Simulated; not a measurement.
The input:

```
crystal:
  lattice:
    - [4.053428, 0.026013, 0.006119]
    - [0.026013, 4.065756, 0.05549]
    - [0.006119, 0.05549, 3.996919]
  atoms:
    - { symbol: O, position: [0.527556, 0.487513, 0.030168] }
    - { symbol: O, position: [0.013926, 0.506965, 0.471998] }
    - { symbol: O, position: [0.528286, 0.020282, 0.46028] }
    - { symbol: La, position: [0.970855, 0.990225, 0.962079] }
    - { symbol: Mo, position: [0.496017, 0.474565, 0.517821], spin: 2, spin_axis: [0.24004, 0.35705, -0.90272] }
kpoints:
  mp_grid: { grid: [5, 5, 5], shift: [0.5, 0.0, 0.0] }
magnetization:
  noncollinear: true
  spin_orbit: true
scf:
  occupations: { method: fermi_dirac, width: 0.0997 }
  lower_state_search: "off"
  max_iter: 200
hamiltonian:
  pseudopotentials: { kind: paw_fr }
  xc: r2scan
basis:
  ecutwfc: 500
  fft_grid_basis: typed
output:
  forces: true
  stress: true
  eigenvalues: true
  bader: true
  populations: true
  elf: true
  write_potential: true
  volumetric_format: npy
  dos:
    e_range: [-12, 8]
    de: 0.05
    projected: { site_lists: { La: [La], Mo: [Mo], O: [O] } }
    method: { smearing: { sigma: 0.1, scheme: gaussian } }
checkpoint:
  read: saved_state
```

What will the density of states look like?

It is a metal. The density of states at the Fermi level is about 2.4 per eV and cell (mean within 0.25 eV), or 0.47 per atom. By projected weight, the states within 0.3 eV of the Fermi level are Mo (60 %), La (25 %) and O (15 %). The tallest peak in the window is at 1.3 eV; by projected weight it is La almost alone.

The run is magnetic, with a net spin moment of 2.4 μB a cell, so time reversal doesn't pair the spinor levels. The structure was built from a prototype or by substitution, so it need not be a known phase. The atoms aren't at rest in this cell (largest force 3.7 eV/Å), so the relaxed material can differ.

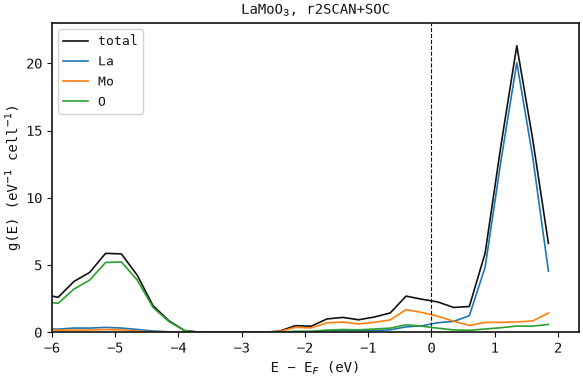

Density of states. Energies are counted from the Fermi level. The partial curves are projected on Löwdin-orthogonalised atomic shells.

Run time: the run behind this (5 atoms in its input) took 6.3 min of wall time on 2 threads (processor not recorded). The program was a development build.
